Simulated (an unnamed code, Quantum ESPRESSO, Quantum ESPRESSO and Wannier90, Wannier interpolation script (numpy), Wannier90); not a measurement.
## Berry curvature and Hall response of 2H MnS2 monolayer

Wanted: a Wannier model of 2H MnS2 monolayer with spin–orbit coupling, checked against the run, and its Hall response.

Main program and level: Quantum ESPRESSO and Wannier90; PBE, plane waves, spinors with spin–orbit coupling; Wannier interpolation.

### Step 1. Starting point

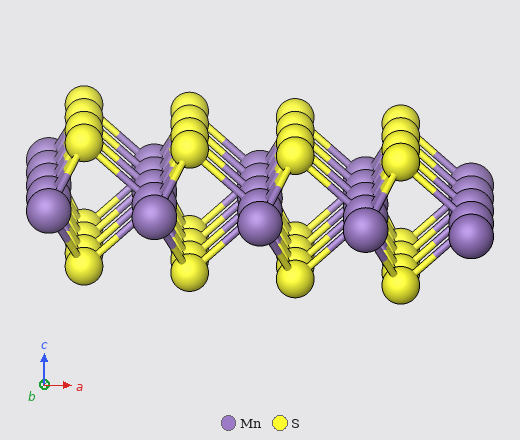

The cell as given, nearly edge on (manganese light purple, sulfur yellow). 4×4×1 cells are drawn. Bonds to atoms that aren't drawn are left out. Some periodic images of atoms are drawn too.

The cell holds 3 atoms: 1 Mn and 2 S. Its edges and angles: a = 3.109 Å, b = 3.109 Å, c = 16.160 Å, α = 90.0°, β = 90.0°, γ = 120.0°. own sheet built from covalent radii, 13 A of vacuum; start for a relaxation. Vacuum lies along c.

 

### Step 2. Coarse relaxation

The built sheet is only a guess, so atoms and in-plane cell are relaxed first, cheaply: no spin–orbit coupling and a coarse mesh. The height of the cell is held.

The input, input.yaml:

```yaml
crystal:
  lattice:
    - [3.10856, 0.0, 0.0]
    - [-1.55428, 2.692092, 0.0]
    - [0.0, 0.0, 16.16]
  atoms:
    - { symbol: Mn, position: [0.0, 0.0, 0.5], spin: 4.0 }
    - { symbol: S, position: [0.33333333, 0.66666667, 0.59777989] }
    - { symbol: S, position: [0.33333333, 0.66666667, 0.40222011] }
magnetization:
  spin_polarized: true
kpoints:
  mp_grid: { grid: [6, 6, 1] }
scf:
  occupations: { method: fermi_dirac, width: 0.05 }
  max_iter: 100
  lower_state_search: "off"
hamiltonian:
  xc: pbe
  pseudopotentials: { kind: paw, paw: { folder: soft_1 } }
relax:
  adjacent_minimum: "off"
  f_tol: 0.05
  max_steps: 40
  cell: { fix: [c, alpha, beta] }
```

Started as:

```bash
> dft run input.yaml --threads 4 --pin off --max-ram 10240MiB --backend cpu --events-out ev --progress --plain --runs-dir out
```

Numbers of over 12 decimals in the logs are rounded to 6 here.

The program printed:

```text
Engine: dft, aarch64-unknown-linux-gnu
Pseudopotentials: kind: paw
Pseudopotential: Mn, paw, valence charge 15, recommended cutoff 420 eV (normal), soft_1/Mn.paw
Pseudopotential: S, paw, valence charge 6, recommended cutoff 420 eV (normal), soft_1/S.paw
Functional definition: PBE
  parameter kappa = 0.804
  parameter beta = 0.066725
[...]
cell:  # Å, volume = 132.8463 Å³
    - [3.080979, 0, 0]
    - [-1.540489, 2.668206, 0]
    - [0, 0, 16.16]
  atoms:
    - { symbol: Mn, position: [3.7007434429898756e-17, 3.2895496857430816e-17, 0.500000] }
    - { symbol: S, position: [0.333333, 0.666667, 0.588103] }
    - { symbol: S, position: [0.333333, 0.666667, 0.411897] }
[key lines of the parts left out:]
SCF converged after 9 iterations
Magnetization: 1.0001 μB (14.0001 up, 12.9999 down)
Free energy (F): -5704.327610 eV
Fermi energy:    0.313613 eV
P = ⅓ Tr σ = -0.0157 GPa (-0.157 kbar)
```

Wall time 6.3 s (4 threads of Arm Neoverse V1, shared host); peak memory 0.33 GiB; 23 s of CPU time.

Step by step:

| step | energy less that of the first step (eV) | largest force component (eV/Å) | pressure (GPa) | volume (Å³) |
| --- | --- | --- | --- | --- |
| 1 | 0.0000 | 1.9720 | -4.54 | 135.24 |
| 2 | -0.3373 | 0.3445 | -1.54 | 137.97 |
| 3 | -0.3669 | 0.1156 | 0.23 | 132.92 |
| 4 | -0.3678 | 0.0167 | -0.03 | 132.85 |
| 5* | -0.3670 | 0.0161 | -0.02 | 132.85 |

Relaxation steps marked * repeat the geometry before them on a plane-wave basis chosen anew for their cell, so energy and pressure can jump there.

The run keeps the 12 symmetry operations that it works with, so distortions that break them were not tested.

| cell as run | before | after | change |
| --- | --- | --- | --- |
| a (Å) | 3.109 | 3.081 | -0.9 % |
| b (Å) | 3.109 | 3.081 | -0.9 % |

The atoms that moved most (Å, along periodic axes as changes of fractional coordinates times the final cell, across vacuum about the mean position):

| atom | dx | dy | dz | length |
| --- | --- | --- | --- | --- |
| S3 | 0.000 | 0.000 | 0.156 | 0.156 |
| S2 | 0.000 | 0.000 | -0.156 | 0.156 |

Final coordinates:

```xyz
3
Lattice="3.0810 0.0000 0.0000 -1.5405 2.6682 0.0000 0.0000 0.0000 16.1600" Properties=species:S:1:pos:R:3
Mn    0.0000    0.0000    8.0800
S     0.0000    1.7788    9.5037
S     0.0000    1.7788    6.6563
```

### Step 3. Relaxation

A finer mesh and a tighter force limit finish the relaxation; a new start also renews the basis for the changed cell.

input.yaml, the sections that differ from step 2:

```yaml
crystal:
  lattice:
    - [3.0809786497, 0.0, 0.0]
    - [-1.5404893249, 2.6682057792, 0.0]
    - [0.0, 0.0, 16.16]
  atoms:
    - { symbol: Mn, position: [0.0, 0.0, 0.5], spin: 4.0 }
    - { symbol: S, position: [0.3333333333, 0.6666666667, 0.5881029667] }
    - { symbol: S, position: [0.3333333333, 0.6666666667, 0.4118970333] }
kpoints:
  mp_grid: { grid: [9, 9, 1] }
relax:
  adjacent_minimum: "off"
  f_tol: 0.01
  max_steps: 60
  cell: { fix: [c, alpha, beta] }
# magnetization, scf, hamiltonian: as in step 2
```

The program printed:

```text
[...]
Crystal: 3 atoms, lattice volume = 132.846 Å³
Basis set: ecut = 420 eV, 2563 PW (Γ), exchange–correlation on 48×48×240 points (8 copies of the dense FFT grid, shifted against one another)
Bands: 20, of which v1, the nominal top of the filled ones, is band 14 counted from 1 (13 counted from 0)
Symmetry: 12 space group operations
[...]
--- Relaxed structure (2 steps of the walk, 2 accepted, 1 SCFs on fresh bases) ---
[...]
cell:  # Å, volume = 133.0347 Å³
    - [3.083163, 2.8888029783659073e-11, 0.0]
    - [-1.541581, 2.670097, 0.0]
    - [0.0, 0.0, 16.16]
  atoms:
    - { symbol: Mn, position: [0.0, -2.878355989888597e-17, 0.500000] }
    - { symbol: S, position: [0.333333, 0.666667, 0.587909] }
    - { symbol: S, position: [0.333333, 0.666667, 0.412091] }
[key lines of the parts left out:]
SCF converged after 9 iterations
Magnetization: 1.0003 μB (14.0001 up, 12.9999 down)
Free energy (F): -5704.345149 eV
Fermi energy:    0.278304 eV
P = ⅓ Tr σ = -0.0252 GPa (-0.252 kbar)
```

It took 5.9 s on 4 threads; peak memory 0.36 GiB.

Little changed from the start: no atom moved by 0.005 Å and no cell edge by 0.1 %.

The relaxations use PAW potentials, the runs below norm-conserving ones.

### Step 4. Self-consistent run

Without spin–orbit coupling the anomalous Hall conductivity of a collinear magnet vanishes, so the run uses two-component states. It also sets the energy scale for the windows of the Wannier step. With the coupling on, the direction of the moments lowers the symmetry and decides which components may be finite.

Starting order: parallel moments, majority spin along (0.00, 0.00, 1.00).

The input, scf.in:

```
&control
  calculation = 'scf', prefix = 'w', outdir = './tmp', pseudo_dir = './pseudo'
/
&system
  ibrav = 0, nat = 3, ntyp = 2
  ecutwfc = 82
  occupations = 'smearing', smearing = 'fd', degauss = 0.003675
  nbnd = 39
  noncolin = .true., lspinorb = .true.
  starting_magnetization(1) = 0.400, angle1(1) = 0.0000, angle2(1) = 0.0000
/
&electrons
  conv_thr = 1e-09, mixing_beta = 0.4, mixing_mode = 'plain', electron_maxstep = 100
/
CELL_PARAMETERS angstrom
 3.08316260 0.00000000 0.00000000
 -1.54158130 2.67009714 0.00000000
 0.00000000 0.00000000 16.16000000
ATOMIC_SPECIES
 Mn 1.0 Mn.upf
 S 1.0 S.upf
ATOMIC_POSITIONS crystal
 Mn 0.00000000 -0.00000000 0.50000000
 S 0.33333333 0.66666667 0.58790921
 S 0.33333333 0.66666667 0.41209079
K_POINTS automatic
 8 8 1 0 0 0
```

Started as:

```bash
> OMP_NUM_THREADS=1 mpirun -n 4 pw.x -nk 4 -in scf.in > scf.out
```

The program printed:

```text
[excerpt: banner, timings and solver notes left out]
Program PWSCF v.7.5 starts
     bravais-lattice index     =            0
     lattice parameter (alat)  =       5.8263  a.u.
     unit-cell volume          =     897.7625 (a.u.)^3
     number of atoms/cell      =            3
     number of atomic types    =            2
     number of electrons       =        27.00
     number of Kohn-Sham states=           39
     kinetic-energy cutoff     =      82.0000  Ry
     charge density cutoff     =     328.0000  Ry
     scf convergence threshold =      1.0E-09
     mixing beta               =       0.4000
     number of iterations used =            8  plain     mixing
     Exchange-correlation= PBE
                           (   1   4   3   4   0   0   0)
     Noncollinear calculation with spin-orbit
     celldm(1)=   5.826333  celldm(2)=   0.000000  celldm(3)=   0.000000
     celldm(4)=   0.000000  celldm(5)=   0.000000  celldm(6)=   0.000000
     crystal axes: (cart. coord. in units of alat)
               a(1) = (   1.000000   0.000000   0.000000 )
               a(2) = (  -0.500000   0.866025   0.000000 )
               a(3) = (   0.000000   0.000000   5.241371 )
     reciprocal axes: (cart. coord. in units 2 pi/alat)
               b(1) = (  1.000000  0.577350 -0.000000 )
               b(2) = (  0.000000  1.154701  0.000000 )
               b(3) = (  0.000000 -0.000000  0.190790 )
     PseudoPot. # 1 for Mn read from file:
     ./pseudo/Mn.upf
     Pseudo is Norm-conserving + core correction, Zval = 15.0
     Generated using ONCVPSP code by D. R. Hamann
     PseudoPot. # 2 for S  read from file:
     ./pseudo/S.upf
     Pseudo is Norm-conserving + core correction, Zval =  6.0
     Generated using ONCVPSP code by D. R. Hamann
     atomic species   valence    mass     pseudopotential
     Mn               15.00     1.00000     Mn( 1.00)
     S                 6.00     1.00000     S ( 1.00)
     12 Sym. Ops. (no inversion) found
   Cartesian axes
     site n.     atom                  positions (alat units)
         1        Mn     tau(   1) = (   0.0000000   0.0000000   2.6206857  )
         2        S      tau(   2) = (  -0.0000000   0.5773503   3.0814505  )
         3        S      tau(   3) = (  -0.0000000   0.5773503   2.1599208  )
     number of k points=    15  Fermi-Dirac smearing, width (Ry)=  0.0037
                       cart. coord. in units 2pi/alat
        k(    1) = (   0.0000000   0.0000000   0.0000000), wk =   0.0156250
[... cut ...]
    -1.4700  -0.5860   0.1380   0.3401   1.1533   1.2500   1.4162   1.7606
     2.3486   2.7888   6.5439   6.6311   7.3613   7.4207   7.5246
          k =-0.1250 0.5052 0.0000 ( 11226 PWs)   bands (ev):
   -79.9606 -78.7455 -49.3899 -49.0619 -48.3569 -47.5977 -47.3171 -47.0641
   -13.0798 -13.0093 -12.0582 -11.9720  -6.2626  -6.2246  -5.2129  -5.1649
    -4.3275  -4.1443  -3.4469  -3.2219  -2.6428  -2.5730  -1.9171  -1.7266
    -1.5374  -0.4850  -0.3111   0.2609   1.0659   1.3375   1.7749   2.2440
     2.3837   2.8544   5.3541   5.5125   8.2825   8.2897   8.4432
          k =-0.2500 0.4330 0.0000 ( 11234 PWs)   bands (ev):
   -79.9606 -78.7455 -49.3904 -49.0617 -48.3563 -47.5965 -47.3172 -47.0655
   -13.1073 -13.0399 -12.0676 -11.9808  -5.7875  -5.7058  -5.0127  -4.8792
    -4.1053  -4.0201  -3.6930  -3.6334  -3.6124  -3.5469  -1.8499  -1.6770
    -1.5544  -0.3937  -0.3397   0.4182   1.1019   1.2295   1.4078   1.7657
     2.4140   2.9155   6.0006   6.1828   7.8005   7.8532   8.4157
          k =-0.2500 0.5774 0.0000 ( 11248 PWs)   bands (ev):
   -79.9599 -78.7448 -49.3944 -49.0616 -48.3603 -47.5993 -47.3165 -47.0712
   -12.7991 -12.7346 -11.8341 -11.7487  -5.7836  -5.7668  -5.3610  -5.2207
    -4.4730  -4.3747  -3.8796  -3.8073  -3.7063  -3.6718  -2.1013  -1.8266
    -1.3528  -0.6159  -0.1685   0.6558   0.8739   1.2379   1.6897   1.7885
     2.5190   3.0165   5.5103   5.6440   7.2717   7.3646   9.0586
     the Fermi energy is     0.2737 ev
!    total energy              =    -262.04977546 Ry
     estimated scf accuracy    <          7.9E-10 Ry
     smearing contrib. (-TS)   =      -0.00131947 Ry
     internal energy E=F+TS    =    -262.04845598 Ry
     The total energy is F=E-TS. E is the sum of the following terms:
     one-electron contribution =   -1061.58380889 Ry
     hartree contribution      =     532.96042941 Ry
     xc contribution           =     -49.22286496 Ry
     ewald contribution        =     315.79778845 Ry
     total magnetization       =    -0.00     0.00     1.00 Bohr mag/cell
     absolute magnetization    =     1.41 Bohr mag/cell
     convergence has been achieved in  18 iterations
     XML data file, charge density, pseudopotentials, collected wavefunctions
     Called by init_run:
     Called by electrons:
     Called by c_bands:
     Called by *egterg:
     Called by h_psi:
     General routines
     Parallel routines
=------------------------------------------------------------------------------=
   JOB DONE.
=------------------------------------------------------------------------------=
=------------------------------------------------------------------------------=
   JOB DONE.
=------------------------------------------------------------------------------=
```

Numbers from this step:

```
Fermi energy           : 0.2737 eV
magnetization          : 0, 0, 1 μB
absolute magnetization : 1.41 μB
```

Spin moment in the sphere by atom:

| atom | x (μB) | y (μB) | z (μB) | size |
| --- | --- | --- | --- | --- |
| Mn1 | 0.00 | 0.00 | 1.14 | 1.14 |
| S2 | 0.00 | 0.00 | -0.07 | 0.07 |
| S3 | 0.00 | 0.00 | -0.07 | 0.07 |

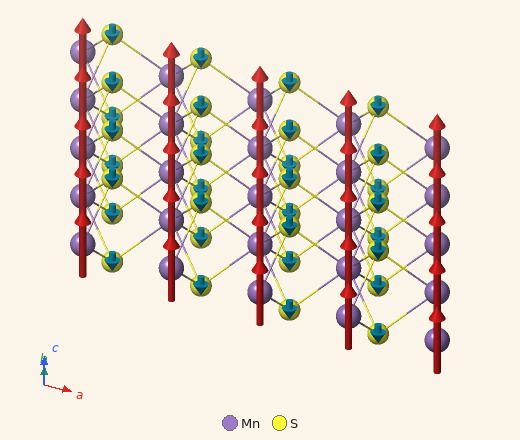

Spin moment in the sphere as arrows, the longest 1.14 μB. Each arrow also spans its atom, so small moments look longer than they are. The two directions have two colours. Bonds to atoms that aren't drawn are left out. 4×4×1 cells are drawn. Some periodic images of atoms are drawn too.

The largest moment ends at 1.1 μB, far under the largest typed one.

### Step 5. Reference path

A path that lies mostly off the mesh serves as the test of the interpolation.

The input, bands.in:

```
&control
  calculation = 'bands', prefix = 'w', outdir = './tmp', pseudo_dir = './pseudo', verbosity = 'low'
/
&system
  ibrav = 0, nat = 3, ntyp = 2
  ecutwfc = 82
  occupations = 'smearing', smearing = 'fd', degauss = 0.003675
  nbnd = 39
  noncolin = .true., lspinorb = .true.
  starting_magnetization(1) = 0.400, angle1(1) = 0.0000, angle2(1) = 0.0000
/
&electrons
  conv_thr = 1e-09, mixing_beta = 0.4, mixing_mode = 'plain', electron_maxstep = 100, diago_full_acc = .true.
/
CELL_PARAMETERS angstrom
 3.08316260 0.00000000 0.00000000
 -1.54158130 2.67009714 0.00000000
 0.00000000 0.00000000 16.16000000
ATOMIC_SPECIES
 Mn 1.0 Mn.upf
 S 1.0 S.upf
ATOMIC_POSITIONS crystal
 Mn 0.00000000 -0.00000000 0.50000000
 S 0.33333333 0.66666667 0.58790921
 S 0.33333333 0.66666667 0.41209079
K_POINTS crystal_b
4
 0.00000000 0.00000000 0.00000000 10
 0.50000000 -0.00000000 0.00000000 10
 0.33333333 0.33333333 0.00000000 10
 0.00000000 0.00000000 0.00000000 10
```

Started as:

```bash
> OMP_NUM_THREADS=1 mpirun -n 4 pw.x -nk 4 -in bands.in > bands.out
```

The program printed:

```text
[excerpt: banner, timings and solver notes left out]
[banner, memory and clock lines left out]
     bravais-lattice index     =            0
     lattice parameter (alat)  =       5.8263  a.u.
     unit-cell volume          =     897.7625 (a.u.)^3
     number of atoms/cell      =            3
     number of atomic types    =            2
     number of electrons       =        27.00
     number of Kohn-Sham states=           39
     kinetic-energy cutoff     =      82.0000  Ry
     charge density cutoff     =     328.0000  Ry
     Exchange-correlation= PBE
[...]
2.3891   2.4774   4.9212   4.9484   5.4161   5.4338   6.4051
          k = 0.0000 0.0000 0.0000 ( 11351 PWs)   bands (ev):
   -79.9669 -78.7520 -49.3526 -49.0626 -48.3153 -47.5654 -47.3237 -47.0154
   -15.1608 -15.0924 -13.6152 -13.5206  -6.0649  -5.9220  -3.0620  -3.0260
    -2.3518  -2.3377  -2.1289  -2.0753  -1.9203  -1.8366  -1.6027  -1.5449
    -1.1016   0.0922   2.0107   2.0866   2.1215   2.1502   2.1825   2.2581
     2.5467   2.5604   4.8484   4.8738   5.3485   5.3663   6.3282
     XML data file, pseudopotentials, collected wavefunctions
```

Hardware: 4 MPI ranks.

### Step 6. States on the Wannier mesh

This interface needs every point of a uniform mesh, without symmetry, and many empty states for the outer window.

The input, nscf.in:

```
&control
  calculation = 'nscf', prefix = 'w', outdir = './tmp', pseudo_dir = './pseudo', verbosity = 'low'
/
&system
  ibrav = 0, nat = 3, ntyp = 2
  ecutwfc = 82
  occupations = 'smearing', smearing = 'fd', degauss = 0.003675
  nbnd = 102
  noncolin = .true., lspinorb = .true.
  starting_magnetization(1) = 0.400, angle1(1) = 0.0000, angle2(1) = 0.0000
  nosym = .true., noinv = .true.
/
&electrons
  conv_thr = 1e-09, mixing_beta = 0.4, mixing_mode = 'plain', electron_maxstep = 100, diago_full_acc = .true.
/
CELL_PARAMETERS angstrom
 3.08316260 0.00000000 0.00000000
 -1.54158130 2.67009714 0.00000000
 0.00000000 0.00000000 16.16000000
ATOMIC_SPECIES
 Mn 1.0 Mn.upf
 S 1.0 S.upf
ATOMIC_POSITIONS crystal
 Mn 0.00000000 -0.00000000 0.50000000
 S 0.33333333 0.66666667 0.58790921
 S 0.33333333 0.66666667 0.41209079
K_POINTS crystal
25
 0.0000000000 0.0000000000 0.0000000000 0.04000000
 0.0000000000 0.2000000000 0.0000000000 0.04000000
 0.0000000000 0.4000000000 0.0000000000 0.04000000
 ... (the rest of the uniform mesh)
```

Started as:

```bash
> OMP_NUM_THREADS=1 mpirun -n 4 pw.x -nk 4 -in nscf.in > nscf.out
```

The program printed:

```text
[excerpt: banner, timings and solver notes left out]
[banner, memory and clock lines left out]
     bravais-lattice index     =            0
     lattice parameter (alat)  =       5.8263  a.u.
     unit-cell volume          =     897.7625 (a.u.)^3
     number of atoms/cell      =            3
     number of atomic types    =            2
     number of electrons       =        27.00
     number of Kohn-Sham states=          102
     kinetic-energy cutoff     =      82.0000  Ry
     charge density cutoff     =     328.0000  Ry
[...]
15.7026  15.7100  15.9764  15.9815  16.6526  16.6667  16.7520  16.7721
    16.8207  16.8358  17.4337  17.4391  18.0690  18.0994  18.2837  18.3309
    18.8591  18.9147  19.5651  19.5844  19.7611  19.7893  20.6711  20.6812
    21.0397  21.0916  21.2085  21.2314  21.6978  21.7728  22.7516  22.8080
    23.1786  23.1973  24.1009  24.1260  24.3582  24.3763
     the Fermi energy is     0.2368 ev
     (compare with:     0.2737 eV, computed in scf)
     XML data file, pseudopotentials, collected wavefunctions
```

### Step 7. Overlaps, projections and spin matrices

Overlaps between neighbouring points give spreads and the position operator; the spin matrices serve the spin current.

The input, pw2wan.in:

```
&inputpp
  outdir = './tmp', prefix = 'w', seedname = 'w'
  write_mmn = .true., write_amn = .true., write_spn = .true., spn_formatted = .true.
/
```

Started as:

```bash
> OMP_NUM_THREADS=1 mpirun -n 4 pw2wannier90.x -in pw2wan.in > pw2wannier90.out
```

The program printed:

```text
[excerpt: banner, timings and solver notes left out]
[banner, memory and clock lines left out]
     Reading nscf_save data
     ./tmp/w.save/
     IMPORTANT: XC functional enforced from input :
     Exchange-correlation= PBE
                           (   1   4   3   4   0   0   0)
     Any further DFT definition will be discarded
     Please, verify this is what you really want
     Reading collected, re-writing distributed wavefunctions
      Spin CASE ( non-collinear )
  Wannier mode is: standalone
  -----------------
  *** Reading nnkp
  -----------------
[...]
0.000000    0.000000    2.620686  2  1  1    1.000000
[... cut ...]
  *** Compute  A projections
  Number of local k points =       25
  AMN calculated
  ---------------
  *** Compute  M
  ---------------
  Number of local k points =       25
  MMN calculated
  ------------------
  *** Compute  Spin
  ------------------
  Number of local k points =       25
  SPIN calculated
  *** Orbital terms are not computed
  *** SHC terms are not computed
  ----------------
  *** Write bands
  ----------------
  *** Plot info is not printed
  *** Parity info is not printed
  ------------
  *** Stop pp
  ------------
     Internal routines:
     Internal routines:
```

Hardware: 4 MPI ranks.

(Continued in part 2 of 3.)

[Logs and program files are shortened in this print: banners, set-up blocks, solver, clock and traceback lines can be left out without a mark of their own.]

[Logs are printed without paths, hosts, clocks, repeated set-up lines and the standing remarks that a program may print on its own settings, such as how far it seeks lower states.]

[Hosts, paths, dates, database ids (printed as entryN), source tags and the programs' standing remarks are cut or masked in the printed files.]

[Where a cell is said to come from a database of computed structures, the database is the Materials Project.]

[Lattice constants of own cells that a recipe calls measured were typed without a cited source.]
